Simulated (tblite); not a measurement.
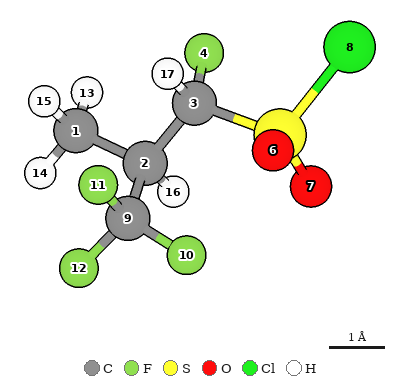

Starting structure of C4H5ClF4O2S. Style: ball-and-stick. Shown at a tilt.

Method: GFN2-xTB geometry optimisation, gas phase (tblite 0.8.0).

```xyz
17

C    -1.5894    0.8575   -0.8843
C    -0.5788   -0.1447   -0.3632
C     0.8006    0.5177   -0.2244
F     1.0994    1.0704   -1.4593
S     2.0989   -0.5905    0.3211
O     2.1923   -0.5371    1.7558
O     2.0015   -1.8388   -0.4114
Cl    3.8694    0.2419   -0.3280
C    -1.0212   -0.6991    0.9833
F    -0.2485   -1.7057    1.4052
F    -1.0072    0.2695    1.9208
F    -2.2907   -1.1755    0.9098
H    -1.3069    1.2417   -1.8568
H    -2.5790    0.3946   -0.9979
H    -1.7055    1.7244   -0.2050
H    -0.5163   -0.9699   -1.0645
H     0.7744    1.3557    0.4888
```

Predict the outcome.

Answer. After 52 geometry steps the energy has fallen by 5.23 kcal/mol. The largest moves after the best rigid fit, 0.13 Å, are those of H14 and H15. By element the largest moves are H 0.13 Å, Cl 0.13 Å, O 0.12 Å, F 0.12 Å, C 0.09 Å, S 0.04 Å. Some distances before and after: C3–S5 1.792 → 1.858 Å, S5–Cl8 2.061 → 2.015 Å, C3–F4 1.386 → 1.353 Å, S5–O7 1.451 → 1.422 Å. Among the angles between lasting bonds that change: F4–C3–S5 111.2° → 105.0°, C2–C3–S5 114.3° → 109.4°, C3–S5–Cl8 106.1° → 101.4°.

History of the run:

```json
{"step": "0", "E − E(0), kcal/mol": "0.00"}
{"step": "1", "E − E(0), kcal/mol": "-3.12"}
{"step": "2", "E − E(0), kcal/mol": "-3.65"}
{"step": "3", "E − E(0), kcal/mol": "-3.95"}
{"step": "4", "E − E(0), kcal/mol": "-4.17"}
{"step": "5", "E − E(0), kcal/mol": "-4.39"}
{"step": "6", "E − E(0), kcal/mol": "-4.51"}
{"step": "7", "E − E(0), kcal/mol": "-4.67"}
{"step": "8", "E − E(0), kcal/mol": "-4.80"}
{"step": "9", "E − E(0), kcal/mol": "-4.90"}
{"step": "10", "E − E(0), kcal/mol": "-4.95"}
{"step": "12", "E − E(0), kcal/mol": "-5.02"}
{"step": "14", "E − E(0), kcal/mol": "-5.08"}
{"step": "17", "E − E(0), kcal/mol": "-5.11"}
{"step": "19", "E − E(0), kcal/mol": "-5.12"}
{"step": "21", "E − E(0), kcal/mol": "-5.13"}
{"step": "23", "E − E(0), kcal/mol": "-5.14"}
{"step": "25", "E − E(0), kcal/mol": "-5.15"}
{"step": "28", "E − E(0), kcal/mol": "-5.17"}
{"step": "30", "E − E(0), kcal/mol": "-5.18"}
{"step": "32", "E − E(0), kcal/mol": "-5.19"}
{"step": "34", "E − E(0), kcal/mol": "-5.20"}
{"step": "37", "E − E(0), kcal/mol": "-5.21"}
{"step": "39", "E − E(0), kcal/mol": "-5.22"}
{"step": "41", "E − E(0), kcal/mol": "-5.22"}
{"step": "43", "E − E(0), kcal/mol": "-5.22"}
{"step": "45", "E − E(0), kcal/mol": "-5.23"}
{"step": "48", "E − E(0), kcal/mol": "-5.23"}
{"step": "50", "E − E(0), kcal/mol": "-5.23"}
{"step": "52", "E − E(0), kcal/mol": "-5.23"}
```

The structure at the end:

```xyz
17

C    -1.6204    0.8376   -0.9118
C    -0.5511   -0.1137   -0.3641
C     0.7798    0.6001   -0.2084
F     1.2034    1.0628   -1.4073
S     2.0767   -0.6201    0.3207
O     2.1777   -0.6256    1.7376
O     1.8820   -1.8274   -0.4046
Cl    3.7531    0.2497   -0.3804
C    -0.9930   -0.6715    0.9871
F    -0.2672   -1.7183    1.3792
F    -0.9132    0.2553    1.9530
F    -2.2658   -1.0821    0.9588
H    -1.2843    1.2629   -1.8534
H    -2.5492    0.2996   -1.0816
H    -1.8068    1.6444   -0.2056
H    -0.4034   -0.9648   -1.0398
H     0.7747    1.4231    0.5103
```

The end point in the same view:

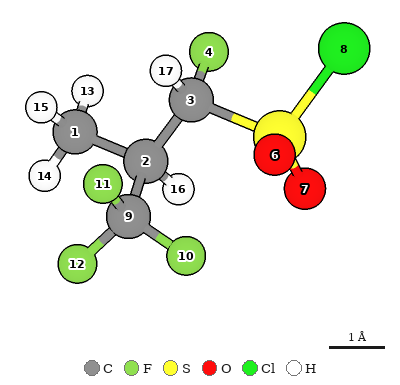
